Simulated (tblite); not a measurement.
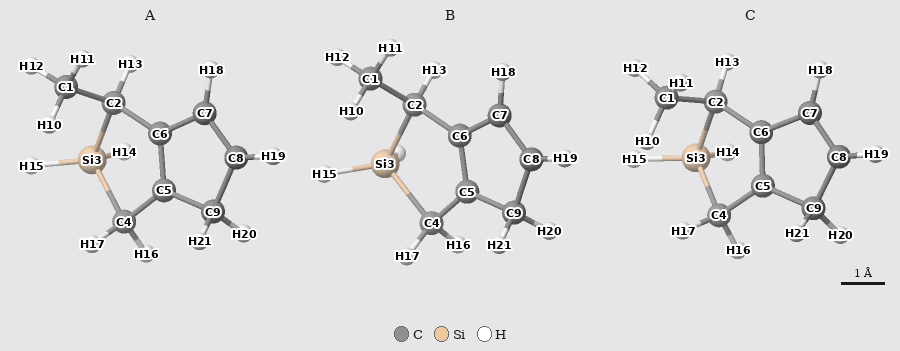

3 geometries from one relaxation of C8H12Si, in shuffled order. Style: ball-and-stick. Shown at a tilt.

Level of theory: GFN2-xTB geometry optimisation, gas phase (tblite 0.8.0). 

> Put them in the order of the run, from the start to the converged end.

C, A, B. They are steps 0, 42, 106, at +21.4 kcal/mol, +0.84 kcal/mol relative to the last. Over 106 geometry steps the energy falls by 21.4 kcal/mol. The largest moves after the best rigid fit, 0.93 Å, are those of H11 and H17. Largest moves by element: H 0.93 Å, C 0.46 Å, Si 0.32 Å. Near-neighbour distances that change, for instance: Si3–C4 1.831 → 1.917 Å, C5–C6 1.262 → 1.344 Å, C6–C7 1.504 → 1.449 Å, C2–Si3 1.871 → 1.924 Å. Bond angles that change, for instance: C1–C2–Si3 106.7° → 114.4°, C6–C2–H13 116.3° → 109.5°, C1–C2–C6 105.1° → 111.1°. Among other motions, torsion angles change about C2–Si3 by about 25°, C2–C6 by about 25°, Si3–C4 by about 20°.

The GFN2-xTB geometry optimisation behind this (21 atoms in its input) took 1.6 s (wall time) on one thread of Arm Neoverse N1, with a peak memory of 0.18 GiB. The host was shared, so the time is rough.
